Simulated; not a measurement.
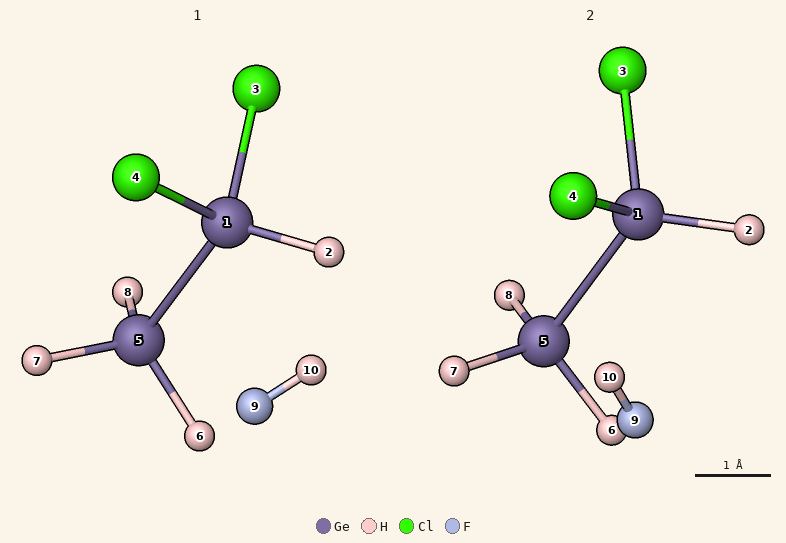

Two geometries of Ge$_{2}$H$_{5}$Cl$_{2}$F, drawn at one scale. One is the start of a relaxation, the other its converged end. A ball-and-stick model, seen from a free direction.

All numbers below come from RHF/def2-SVP. (no spin polarisation; force threshold 0.03 eV/Å; at most 50 steps)

Q: Which geometry has the lower energy?

A: Structure 2 is the relaxed one. The run was meant to prepare an end point of a later path (reaction) calculation, from a guessed geometry; whether the relaxed structure still is that end point isn't judged here. The energy falls by 0.284 eV in 18 accepted moves (21 points after the start). Largest force component: 0.49 eV/Å at the start, 0.012 eV/Å at the end. The line search rejected the trial steps at points 2, 10, 17 of the run, counted from 0. The largest move after the best rigid fit is that of H10, 1.36 Å. Largest moves by element: H 1.36 Å, Cl 0.66 Å, Ge 0.34 Å, F 0.25 Å. Among the contacts that change: Ge1–Cl4 2.162 → 2.197 Å, Ge1–H2 1.543 → 1.522 Å. Bond angles that change, for instance: Cl3–Ge1–Ge5 108.0° → 110.3°, Cl4–Ge1–Ge5 111.3° → 109.1°. The run took 48 s on 4 threads of Arm Neoverse V1, on a shared host, peak memory 0.41 GiB.

Limits of the set-up: Hartree-Fock leaves out electron correlation.
